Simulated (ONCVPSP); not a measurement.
# Run report: Sn, pseudopotential generation

System: tin (Sn, Z = 50), core [Ar] 3d10, reference valence 4s2 4p6 4d10 5s2 (an ion of charge +2), valence charge 22.
Method: ONCV potential, PBE, fully relativistic, made with ONCVPSP 4.0.1.

Input file:
```
# ATOM AND REFERENCE CONFIGURATION
# atsym  z   nc   nv     iexc    psfile
  Sn 50.00    6    4        4      upf
#
#   n    l    f
    1    0    2.00
    2    0    2.00
    2    1    6.00
    3    0    2.00
    3    1    6.00
    3    2   10.00
    4    0    2.00
    4    1    6.00
    4    2   10.00
    5    0    2.00
#
# PSEUDOPOTENTIAL AND OPTIMIZATION
# lmax
    2
#
#   l,   rc,      ep,       ncon, nbas, qcut
    0    1.60    0.00    4    8    5.70
    1    1.20    0.00    4    9   13.60
    2    1.20    0.00    4    8   12.30
#
# LOCAL POTENTIAL
# lloc, lpopt,  rc(5),   dvloc0
    2    5    1.20    0.00
#
# VANDERBILT-KLEINMAN-BYLANDER PROJECTORs
# l, nproj, debl
    0    2    2.60
    1    2    3.90
    2    0    1.30
#
# MODEL CORE CHARGE
# icmod, fcfact, rcfact
    3    5.50    1.05
#
# LOG DERIVATIVE ANALYSIS
# epsh1, epsh2, depsh
   -7.00    5.00    0.04
#
# OUTPUT GRID
# rlmax, drl
    6.00    0.01
#
# TEST CONFIGURATIONS
# ncnf
    4
# nvcnf
#   n    l    f
    5
    4    0    2.00
    4    1    6.00
    4    2   10.00
    5    0    2.00
    5    1    2.00
#
    5
    4    0    2.00
    4    1    6.00
    4    2   10.00
    5    0    2.00
    5    1    1.00
#
    4
    4    0    2.00
    4    1    6.00
    4    2   10.00
    5    0    1.00
#
    5
    4    0    2.00
    4    1    6.00
    4    2   10.00
    5    0    1.00
    5    1    2.00
#
```

Run as:
```bash
oncvpspr.x < Sn.dat > Sn.out
```

Output (extracts):
```
ONCVPSP  (Optimized Norm-Conservinng Vanderbilt PSeudopotential)
relativistic version 4.0.1

#   n    l    f        energy (Ha)
    1    0    2.00    -1.0662019D+03
    2    0    2.00    -1.6145652D+02
    2    1    6.00    -1.4237592D+02    -1.5085188D+02
    3    0    2.00    -3.1677731D+01
    3    1    6.00    -2.5823212D+01    -2.7370990D+01
    3    2   10.00    -1.7894913D+01    -1.8214382D+01
    4    0    2.00    -5.5597171D+00
    4    1    6.00    -3.8500798D+00    -4.1282570D+00
    4    2   10.00    -1.5719921D+00    -1.6105432D+00
    5    0    2.00    -9.5864086D-01

Reference configufation results
  iterations    22
  all-electron total energy (Ha)   -6.17823511D+03

Begin loop to  construct optimized pseudo wave functions
and semi-local pseudopoentials for all angular momenta

Calculating optimized projector #   1

 for l=   0

    Fraction of norm inside rc  0.989325
    Optimizing pswf for qcut=   5.70 a_B^-1,  ecut=  16.27 Ha
    Residual kinetic energy error=  2.54D-05 Ha

    Energy error per electron        Cutoff
         Ha          eV             Ha
         0.01000     0.27211        9.22
         0.00100     0.02721       11.72
         0.00010     0.00272       14.00
         0.00001     0.00027       55.38

Calculating optimized projector #   2

 for l=   0

    Fraction of norm inside rc  0.189901
    Optimizing pswf for qcut=   5.70 a_B^-1,  ecut=  16.27 Ha
    Residual kinetic energy error=  5.58D-04 Ha

    Energy error per electron        Cutoff
         Ha          eV             Ha
         0.01000     0.27211        7.97
         0.00100     0.02721       11.38
         0.00010     0.00272       58.04
         0.00001     0.00027       92.27

   Wellstate for l =  1  n =  6 kap= -2
     eigenvalue =   0.0499
     asymptotic potential =   0.5499
     half-point radius =  4.6724

Calculating optimized projector #   1

 for l=   1

    Fraction of norm inside rc  0.843868
    Optimizing pswf for qcut=  13.61 a_B^-1,  ecut=  92.56 Ha
    Residual kinetic energy error=  1.97D-08 Ha

    Energy error per electron        Cutoff
         Ha          eV             Ha
         0.01000     0.27211       42.24
         0.00100     0.02721       55.77
         0.00010     0.00272       66.76
         0.00001     0.00027       74.89

Calculating optimized projector #   2

 for l=   1

    Fraction of norm inside rc  0.022846
    Optimizing pswf for qcut=  13.61 a_B^-1,  ecut=  92.56 Ha
    Residual kinetic energy error=  6.17D-09 Ha

    Energy error per electron        Cutoff
         Ha          eV             Ha
         0.01000     0.27211       14.53
         0.00100     0.02721       43.99
         0.00010     0.00272       58.42
         0.00001     0.00027       69.69

   Wellstate for l =  1  n =  6 kap=  1
     eigenvalue =  -0.2283

Calculating optimized projector #   1

 for l=   1

    Fraction of norm inside rc  0.867679
    Optimizing pswf for qcut=  13.61 a_B^-1,  ecut=  92.56 Ha
    Residual kinetic energy error=  2.11D-08 Ha

    Energy error per electron        Cutoff
         Ha          eV             Ha
         0.01000     0.27211       41.51
         0.00100     0.02721       55.57
         0.00010     0.00272       66.74
         0.00001     0.00027       74.96

Calculating optimized projector #   2

 for l=   1

    Fraction of norm inside rc  0.022938
    Optimizing pswf for qcut=  13.61 a_B^-1,  ecut=  92.56 Ha
    Residual kinetic energy error=  8.76D-09 Ha

    Energy error per electron        Cutoff
         Ha          eV             Ha
         0.01000     0.27211       15.21
         0.00100     0.02721       43.60
         0.00010     0.00272       58.72
         0.00001     0.00027       70.19

Calculating optimized projector #   1

 for l=   2

    Fraction of norm inside rc  0.656134
    Optimizing pswf for qcut=  12.29 a_B^-1,  ecut=  75.48 Ha
    Residual kinetic energy error=  1.36D-07 Ha

    Energy error per electron        Cutoff
         Ha          eV             Ha
         0.01000     0.27211       36.11
         0.00100     0.02721       46.40
         0.00010     0.00272       55.57
         0.00001     0.00027       63.25

Calculating optimized projector #   1

 for l=   2

    Fraction of norm inside rc  0.667795
    Optimizing pswf for qcut=  12.29 a_B^-1,  ecut=  75.48 Ha
    Residual kinetic energy error=  1.75D-07 Ha

    Energy error per electron        Cutoff
         Ha          eV             Ha
         0.01000     0.27211       36.72
         0.00100     0.02721       47.23
         0.00010     0.00272       56.36
         0.00001     0.00027       64.02

Construct Vanderbilt / Kleinmman-Bylander projectors

B matrix Hermiticity error, ll=  0  kap= -1
   1   2    9.1354D-04

  Orthonormal projector coefficients  1.0193E+01  2.1178E+00

B matrix Hermiticity error, ll=  1  kap= -2
   1   2   -4.4807D-04

  Orthonormal projector coefficients  1.2100E+01  1.2832E+00

B matrix Hermiticity error, ll=  1  kap=  1
   1   2   -4.9134D-04

  Orthonormal projector coefficients  1.1635E+01  1.3355E+00

 Orthonormal scalar projector coefficients, l =  1
  1.1931E+01  1.3116E+00  3.1810E-03  9.3731E-06

 Orthonormal spin-orbit projector coefficients, l =  1
  7.0789E-01 -4.6271E-01  3.0456E-02 -1.8708E-04

 Orthonormal scalar projector coefficients, l =  2

 Orthonormal spin-orbit projector coefficients, l =  2

Model core correction analysis
  based on d2Exc/dn_idn_j

d2excae - all-electron derivatives

   -2.686623D-02   -2.429354D-02   -1.792517D-02   -2.399737D-03
   -2.429359D-02   -2.279428D-02   -1.794208D-02   -2.856905D-03
   -1.792525D-02   -1.794212D-02   -1.694406D-02   -6.555213D-03
   -2.399648D-03   -2.856693D-03   -6.554676D-03   -2.949796D-02

d2excps - pseudofunction derivatives with no core correction

   -5.867907D-02   -3.341748D-02   -2.361894D-02   -6.429511D-03
   -3.341868D-02   -3.322157D-02   -2.619476D-02   -3.600266D-03
   -2.361926D-02   -2.619489D-02   -2.412611D-02   -8.053104D-03
   -6.432996D-03   -3.599759D-03   -8.051885D-03   -3.535494D-02

rms 2nd derivative error    1.003848E-02

rmatch, rhocmatch    0.5414   41.8564

Teter function model core charge with specified parameters

d2excps - pseudofunction derivatives with core correction

   -3.770199D-02   -3.076319D-02   -2.254782D-02   -3.572127D-03
   -3.076322D-02   -3.250477D-02   -2.585856D-02   -3.268975D-03
   -2.254796D-02   -2.585870D-02   -2.397053D-02   -7.921933D-03
   -3.571913D-03   -3.268460D-03   -7.920711D-03   -3.496276D-02

rms 2nd derivative error    5.860667E-03

Pseudoatom total energy -214.200795

Diagnostic tests using Vanderbilt-Kleinman-Bylander pseudopotentials
  relativistic with J = L +/- 1/2 projectors

   l  kap   rcore       rmatch      e in        delta e    norm test   slope test

   0  -1   1.6082493   1.6570792  -5.5597171   0.0000050   1.0002842   1.0002467
   0  -1   1.6082493   1.6570792  -0.9586409   0.0000025   1.0000451   1.0000315

   1  -2   1.2068416   1.2434840  -3.8500798  -0.0000104   1.0002220   1.0002582
   1   1   1.2068416   1.2434840  -4.1282570   0.0000152   1.0002347   1.0002430
   1  -2   1.2068416   1.2434840   0.0499202   0.0001032   1.0005615   1.0005615
   1   1   1.2068416   1.2434840   0.0354620   0.0001406   1.0005695   1.0005695

   2  -3   1.2068416   1.2434840  -1.5719921  -0.0152536   1.0025965   0.9882425
   2   2   1.2068416   1.2434840  -1.6105432   0.0232975   0.9959575   1.0175793

Diagnostic tests using Vanderbilt-Kleinman-Bylander pseudopotentials
  relativistic with scalar and spin-orbit non-local projectors

   l  kap   rcore       rmatch      e in        delta e    norm test   slope test

   0  -1   1.6082493   1.6570792  -5.5597171   0.0000050   1.0002842   1.0002467
   0  -1   1.6082493   1.6570792  -0.9586409   0.0000025   1.0000451   1.0000315

   1  -2   1.2068416   1.2434840  -3.8500798  -0.0010124   1.0002588   1.0000120
   1   1   1.2068416   1.2434840  -4.1282570  -0.0009806   1.0002578   1.0000192
   1  -2   1.2068416   1.2434840   0.0499202  -0.0002267   1.0004437   1.0004437
   1   1   1.2068416   1.2434840   0.0354620  -0.0000396   1.0004792   1.0004792

   2  -3   1.2068416   1.2434840  -1.5719921  -0.0152536   1.0025965   0.9882425
   2   2   1.2068416   1.2434840  -1.6105432   0.0232975   0.9959575   1.0175793

Ghost test for J = L + 1/2

 Testing for bound ghosts
   n   l    E NL Schr. Eq   E Basis Diag.   E Cutoff

   1   0       -5.559712       -5.559711    102.82
   2   0       -0.958638       -0.949004    102.82

   2   1       -3.850090       -3.850070    272.10

 Testing for highly-localized positive-energy ghosts
       l    <radius>/rc     E Basis Diag.   E Cutoff

Ghost test for J = L - 1/2

 Testing for bound ghosts
   n   l    E NL Schr. Eq   E Basis Diag.   E Cutoff

   1   0       -5.559712       -5.559711    102.82
   2   0       -0.958638       -0.949004    102.82

   2   1       -4.128242       -4.128229    272.10

 Testing for highly-localized positive-energy ghosts
       l    <radius>/rc     E Basis Diag.   E Cutoff

Test configuration 0

   n   l kap    f        eae           eps        diff
   1   0  -1  2.0000-1066.20189117
   2   0  -1  2.0000 -161.45652186
   2   1  -2  4.0000 -142.37592104
   2   1   1  2.0000 -150.85187639
   3   0  -1  2.0000  -31.67773088
   3   1  -2  4.0000  -25.82321217
   3   1   1  2.0000  -27.37099006
   3   2  -3  6.0000  -17.89491301
   3   2   2  4.0000  -18.21438223
   4   0  -1  2.0000   -5.55971706   -5.55971207    4.99E-06
   4   1  -2  4.0000   -3.85007984   -3.85009024   -1.04E-05
   4   1   1  2.0000   -4.12825695   -4.12824174    1.52E-05
   4   2  -3  6.0000   -1.57199207   -1.58724570   -1.53E-02
   4   2   2  4.0000   -1.61054317   -1.58724570    2.33E-02
   5   0  -1  2.0000   -0.95864086   -0.95863839    2.47E-06

    Total energies and differences
      AE_ref= -6.17823511E+03  AE_tst= -6.17823511E+03  dif=  0.00E+00
      PS_ref= -2.14200795E+02  PS_tst= -2.14200795E+02  dif=  1.42E-13
      PSP excitation error= -1.42E-13

Test configuration 1

   n   l kap    f        eae           eps        diff
   1   0  -1  2.0000-1065.55219667
   2   0  -1  2.0000 -160.81146566
   2   1  -2  4.0000 -141.73040319
   2   1   1  2.0000 -150.20617648
   3   0  -1  2.0000  -31.03394713
   3   1  -2  4.0000  -25.17941398
   3   1   1  2.0000  -26.72713212
   3   2  -3  6.0000  -17.25123052
   3   2   2  4.0000  -17.57068379
   4   0  -1  2.0000   -4.91794695   -4.91853290   -5.86E-04
   4   1  -2  4.0000   -3.20844114   -3.20863047   -1.89E-04
   4   1   1  2.0000   -3.48655200   -3.48677143   -2.19E-04
   4   2  -3  6.0000   -0.93353190   -0.94870936   -1.52E-02
   4   2   2  4.0000   -0.97179204   -0.94870936    2.31E-02
   5   0  -1  2.0000   -0.38738232   -0.38742510   -4.28E-05
   5   1  -2  1.3333   -0.13070758   -0.13070502    2.56E-06
   5   1   1  0.6667   -0.14702796   -0.14701386    1.41E-05

    Total energies and differences
      AE_ref= -6.17823511E+03  AE_tst= -6.17900165E+03  dif= -7.67E-01
      PS_ref= -2.14200795E+02  PS_tst= -2.14967318E+02  dif= -7.67E-01
      PSP excitation error= -2.03E-05

Test configuration 2

   n   l kap    f        eae           eps        diff
   1   0  -1  2.0000-1065.84836420
   2   0  -1  2.0000 -161.10617231
   2   1  -2  4.0000 -142.02526359
   2   1   1  2.0000 -150.50109570
   3   0  -1  2.0000  -31.32825041
   3   1  -2  4.0000  -25.47372356
   3   1   1  2.0000  -27.02145921
   3   2  -3  6.0000  -17.54550019
   3   2   2  4.0000  -17.86495823
   4   0  -1  2.0000   -5.21169642   -5.21197172   -2.75E-04
   4   1  -2  4.0000   -3.50220147   -3.50232408   -1.23E-04
   4   1   1  2.0000   -3.78031486   -3.78043980   -1.25E-04
   4   2  -3  6.0000   -1.22640365   -1.24161282   -1.52E-02
   4   2   2  4.0000   -1.26475466   -1.24161282    2.31E-02
   5   0  -1  2.0000   -0.65431353   -0.65433579   -2.23E-05
   5   1  -2  0.6667   -0.37037424   -0.37037058    3.66E-06
   5   1   1  0.3333   -0.39131849   -0.39129933    1.92E-05

    Total energies and differences
      AE_ref= -6.17823511E+03  AE_tst= -6.17874853E+03  dif= -5.13E-01
      PS_ref= -2.14200795E+02  PS_tst= -2.14714204E+02  dif= -5.13E-01
      PSP excitation error= -1.26E-05

Test configuration 3

   n   l kap    f        eae           eps        diff
   1   0  -1  2.0000-1066.65456670
   2   0  -1  2.0000 -161.90275272
   2   1  -2  4.0000 -142.82247595
   2   1   1  2.0000 -151.29862320
   3   0  -1  2.0000  -32.12336476
   3   1  -2  4.0000  -26.26881871
   3   1   1  2.0000  -27.81667015
   3   2  -3  6.0000  -18.34032582
   3   2   2  4.0000  -18.65980790
   4   0  -1  2.0000   -6.00256831   -6.00586971   -3.30E-03
   4   1  -2  4.0000   -4.29207386   -4.29245658   -3.83E-04
   4   1   1  2.0000   -4.57056558   -4.57117784   -6.12E-04
   4   2  -3  6.0000   -2.00732381   -2.02273322   -1.54E-02
   4   2   2  4.0000   -2.04636949   -2.02273323    2.36E-02
   5   0  -1  1.0000   -1.32126473   -1.32166245   -3.98E-04

    Total energies and differences
      AE_ref= -6.17823511E+03  AE_tst= -6.17709694E+03  dif=  1.14E+00
      PS_ref= -2.14200795E+02  PS_tst= -2.13062458E+02  dif=  1.14E+00
      PSP excitation error= -1.69E-04

Test configuration 4

   n   l kap    f        eae           eps        diff
   1   0  -1  2.0000-1065.90572539
   2   0  -1  2.0000 -161.16202316
   2   1  -2  4.0000 -142.08102165
   2   1   1  2.0000 -150.55686511
   3   0  -1  2.0000  -31.38482083
   3   1  -2  4.0000  -25.53026643
   3   1   1  2.0000  -27.07800144
   3   2  -3  6.0000  -17.60194408
   3   2   2  4.0000  -17.92139602
   4   0  -1  2.0000   -5.26840042   -5.27141722   -3.02E-03
   4   1  -2  4.0000   -3.55863188   -3.55912998   -4.98E-04
   4   1   1  2.0000   -3.83683398   -3.83756013   -7.26E-04
   4   2  -3  6.0000   -1.28032571   -1.29558252   -1.53E-02
   4   2   2  4.0000   -1.31885572   -1.29558252    2.33E-02
   5   0  -1  1.0000   -0.68689674   -0.68717003   -2.73E-04
   5   1  -2  1.3333   -0.39584959   -0.39584837    1.22E-06
   5   1   1  0.6667   -0.41791185   -0.41790520    6.65E-06

    Total energies and differences
      AE_ref= -6.17823511E+03  AE_tst= -6.17846815E+03  dif= -2.33E-01
      PS_ref= -2.14200795E+02  PS_tst= -2.14433674E+02  dif= -2.33E-01
      PSP excitation error= -1.63E-04
```

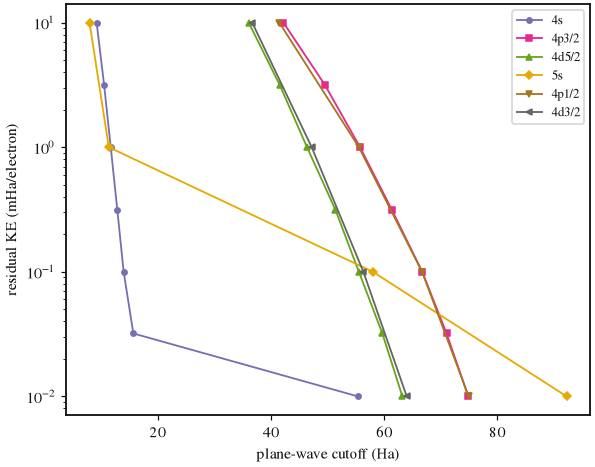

Residual kinetic energy of the pseudo-waves (the first of each channel, and further valence shells) beyond the plane-wave cutoff, as the generator prints it.

- Cutoffs for 1 mHa per electron: 4p3/2: 56 Ha; 4p1/2: 56 Ha; 4d3/2: 47 Ha; 4d5/2: 46 Ha; 4s: 12 Ha; 5s: 11 Ha.
- Cutoffs for the occupied states: 56 Ha for 1 mHa and 67 Ha for 0.1 mHa per electron. The first is set by 4p3/2. The potential isn't sound: the pseudo-atom misses its own reference levels by up to 0.63 eV.

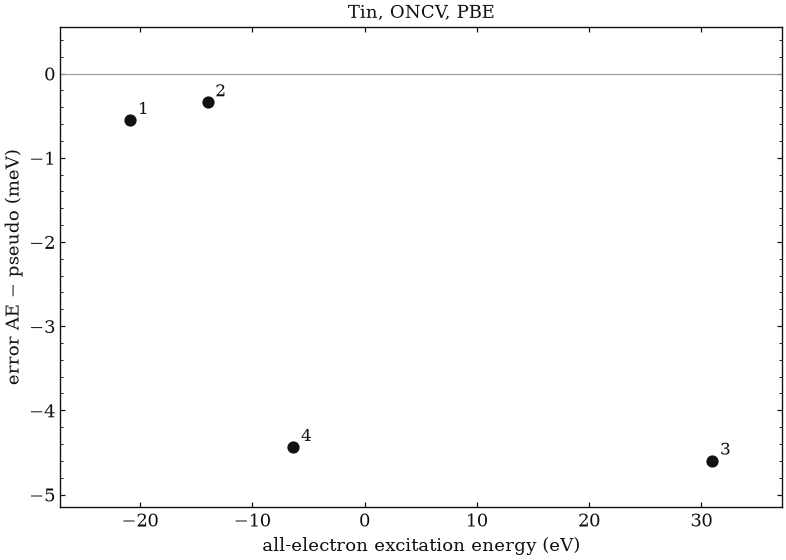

Errors, all-electron minus pseudo, of the energies of valence configurations relative to the unpolarised reference 4s2 4p6 4d10 5s2. Points: 1 = 4s2 4p6 4d10 5s2 5p2; 2 = 4s2 4p6 4d10 5s2 5p1; 3 = 4s2 4p6 4d10 5s1; 4 = 4s2 4p6 4d10 5s1 5p2.

- Worst configuration: 4s2 4p6 4d10 5s1 (charge +3): the error is -4.6 meV on an all-electron energy of +30.97 eV relative to the reference, or 0.015 %. Note that the pseudo-atom misses its own reference levels by up to 0.63 eV.
- Errors in meV: 4s2 4p6 4d10 5s2 5p2: -0.6; 4s2 4p6 4d10 5s2 5p1: -0.3; 4s2 4p6 4d10 5s1: -4.6; 4s2 4p6 4d10 5s1 5p2: -4.4.
- Configurations within 10 meV and within 50 meV: 4 and 4 of 4.

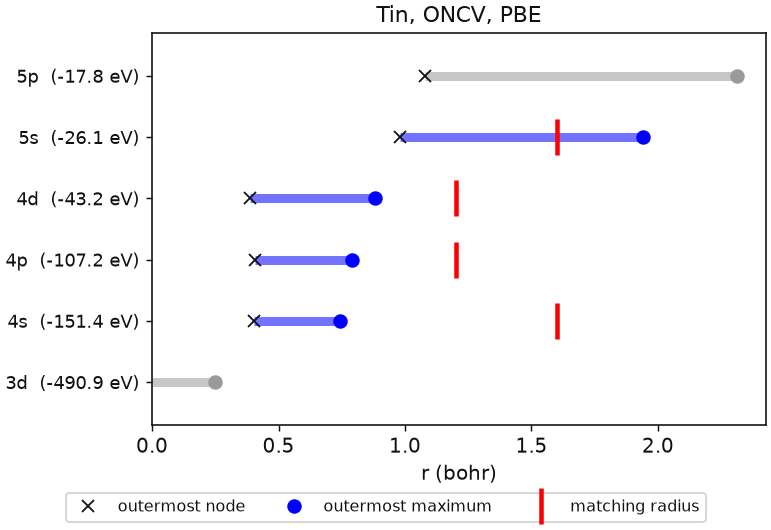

Outer shells of the all-electron reference atom: each bar runs from the outermost node (or the nucleus) to the outermost maximum of u(r); the tick is the radius chosen for the pseudo-wave. Shells without a tick have no pseudo-wave of their own. Levels, nodes and maxima are from ld1.x, scalar-relativistic.

- Radii against the shells: 4s: 1.60 bohr, outside the maximum; 4p: 1.20 bohr, outside the maximum; 4d: 1.20 bohr, outside the maximum; 5s: 1.60 bohr, between node and maximum.

Key numbers:

- outcome: generated; no spin-orbit splitting in 4d; the pseudo-atom misses its reference levels by up to 0.63 eV (4d)
- reference test: the pseudo-atom misses its own reference levels by up to 0.63 eV
- cutoffs needed: 56 Ha and 67 Ha (the cutoffs at which the residual kinetic energy of the hardest occupied pseudo-wave falls to 1 and 0.1 mHa per electron)
- ghost test: no bound ghost flagged; no localised positive-energy state flagged
- largest excitation error: -4.6 meV (all-electron minus pseudo) for 4s2 4p6 4d10 5s1, out of 4 test configurations
- rms error of d²Exc/dni dnj: 10.04 mHa without and 5.86 mHa with the model core
- range over which the phases arctan(r R′/R) at the test radius agree within 0.05 rad (a looser test near the poles than one of phase shifts): s: up to about 4.2 Ha; p3/2: over the whole range computed; p1/2: over the whole range computed; d5/2: over the whole range computed; d3/2: over the whole range computed; f7/2: not judged, local potential alone; f5/2: not judged, local potential alone
- hardware: 1 CPU thread, shared host
- wall time: 5.7 s

Remarks:

The potential has no spin-orbit splitting in 4d, whose channel is the local potential: both pseudo levels lie at −1.5872 Ha, against −1.5720 and −1.6105 Ha all-electron.
